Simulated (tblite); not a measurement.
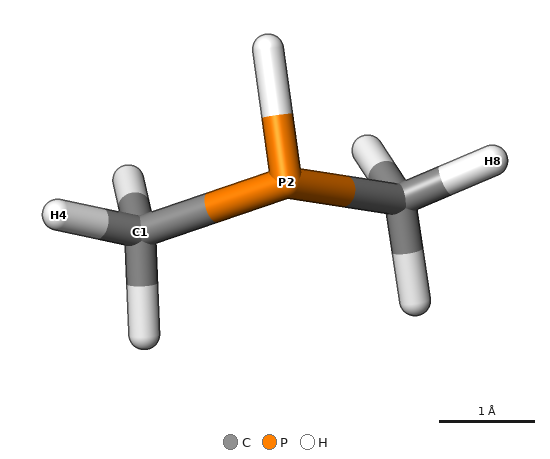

C$_{2}$H$_{7}$P, before the relaxation. A stick model, seen at a tilt.

These are results of GFN2-xTB geometry optimisation, gas phase (tblite), not measurements.

```xyz
10

C     1.3716    0.1874   -0.0583
P     0.1993   -0.4460    1.2025
C    -1.3693    0.1672    0.5266
H     2.3639   -0.2097    0.0982
H     1.4249    1.2793    0.0002
H     1.0380   -0.0928   -1.0672
H     0.1164   -1.7819    0.7464
H    -2.2158   -0.2451    1.0825
H    -1.4854   -0.1134   -0.5268
H    -1.4348    1.2596    0.6022
```

**Predict the outcome.**

The atom that moves furthest after the best rigid fit is P2 (0.056 Å). Largest moves by element: P 0.056 Å, H 0.051 Å, C 0.018 Å. Near-neighbour distances that change, for instance: P2–C3 1.815 → 1.853 Å, C1–P2 1.834 → 1.852 Å, P2–H7 1.414 → 1.403 Å, C1–H6 1.099 → 1.088 Å. Among the angles between lasting bonds that change: C3–P2–H7 98.5° → 95.4°, C1–P2–H7 98.2° → 95.4°, C1–P2–C3 100.4° → 98.1°. After 30 geometry steps the energy has fallen by 0.051 eV.

Step by step:

```
step  E − E(0), eV
   0        0.0000
   1       -0.0347
   2       -0.0421
   3       -0.0451
   4       -0.0473
   5       -0.0487
   6       -0.0496
   7       -0.0499
   8       -0.0500
   9       -0.0502
  10       -0.0503
  11       -0.0504
  12       -0.0505
  13       -0.0506
  14       -0.0506
  15       -0.0507
  16       -0.0507
  17       -0.0507
  18       -0.0508
  19       -0.0508
  21       -0.0509
  22       -0.0509
  23       -0.0510
  24       -0.0511
  25       -0.0511
  26       -0.0512
  27       -0.0512
  28       -0.0512
  29       -0.0513
  30       -0.0513
```

Final geometry:

```xyz
10

C     1.3597    0.1851   -0.0714
P     0.2157   -0.4245    1.2520
C    -1.3779    0.1637    0.5123
H     2.3473   -0.2425    0.0868
H     1.4376    1.2688    0.0047
H     0.9999   -0.0823   -1.0632
H     0.1192   -1.7309    0.7503
H    -2.2083   -0.2773    1.0591
H    -1.4511   -0.1020   -0.5407
H    -1.4332    1.2465    0.6164
```

After the run, drawn alike:

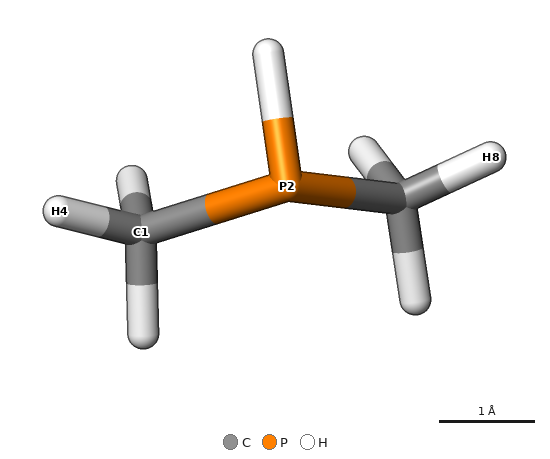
